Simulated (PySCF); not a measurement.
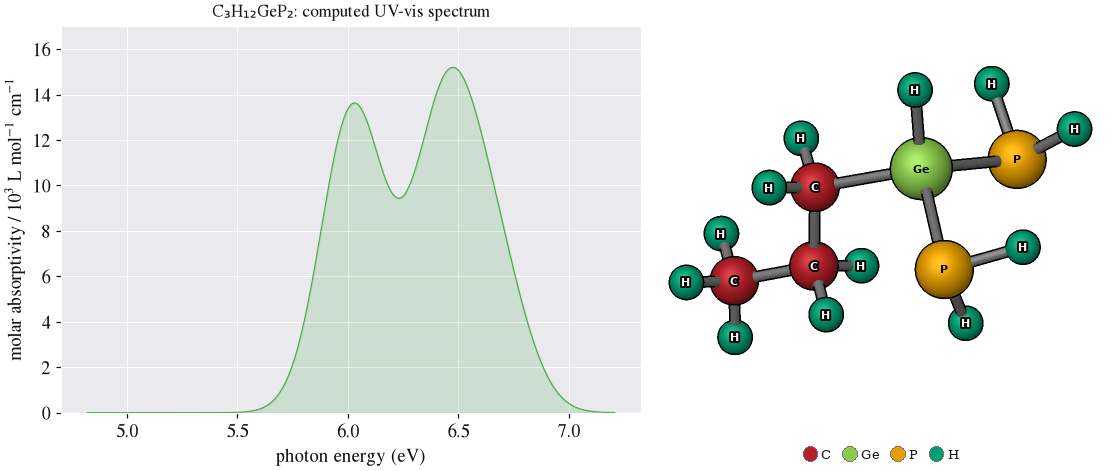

Computed absorption of C₃H₁₂GeP₂, SMILES CC[CH2][GeH]([PH2])[PH2], singlet. Vertical TDDFT excitations, PBE0/def2-SVPD in PySCF, at a GFN2-xTB geometry (no frequency check), gas phase. Only the first 6 singlet excitations are included; each is broadened by a Gaussian of 1/e half-width 0.20 eV.

Question: Does any vertical transition fall in the visible?

Answer: No singlet lies below 3.1 eV (beyond 400 nm), so at this level no vertical transition falls in the visible.

Question: Which of the computed transitions is the brightest, and what character does the calculation give it?

Answer: S1 at 6.02 eV (206 nm), f = 0.165, mainly HOMO → LUMO (86 %).

Caveats: the tight-binding geometry is rougher than a DFT one and adds to the error; one conformer of a flexible molecule; core orbitals are frozen in the response.

Run time: the TDDFT PBE0/def2-SVPD run behind this (18 atoms in its input) took 43 s of wall time on one thread of Intel Xeon 6975P-C, with a peak memory of 0.95 GiB. The host was shared with other jobs, which can slow a run.
